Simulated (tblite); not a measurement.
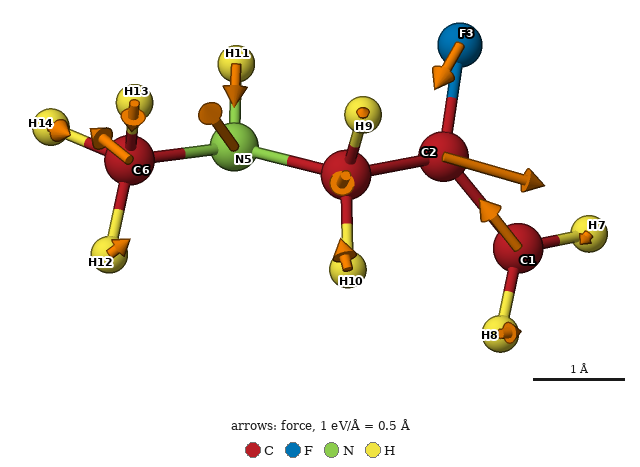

Starting geometry of C$_{4}$H$_{8}$FN (charge +1, multiplicity 2) with the computed forces as orange arrows. A ball-and-stick model, seen at a tilt.

These are results of GFN2-xTB geometry optimisation, gas phase in tblite 0.8.0, not measurements. 

Q: Is this structure relaxed? If not, where do the atoms go?

A: It isn't relaxed: the largest force vector, on a C atom, is 2.48 eV/Å. The final displacements have little in common with the starting forces (cosine between the two patterns 0.18). Over 124 geometry steps the energy falls by 13.7 kcal/mol. The largest moves after the best rigid fit, 1.02 Å, are those of H atoms. By element the largest moves are H 1.02 Å, F 0.65 Å, C 0.43 Å, N 0.36 Å. Near-neighbour distances that change, for instance: C–C 1.365 → 1.330 Å, C–N 1.440 → 1.408 Å, C–H 1.128 → 1.098 Å, H–N 1.045 → 1.016 Å. Bond angles that change, for instance: C–N–C 114.2° → 124.2°, C–C–N 107.2° → 114.2°, C–C–H 114.7° → 121.6°. Among other motions, groups turn about C–C by about 60°.

Run time: the GFN2-xTB geometry optimisation behind this (14 atoms in its input) took 0.98 s (wall time) on one thread of Intel Xeon at 2.7 GHz, with a peak memory of 0.18 GiB. The host was shared, so the time is rough.
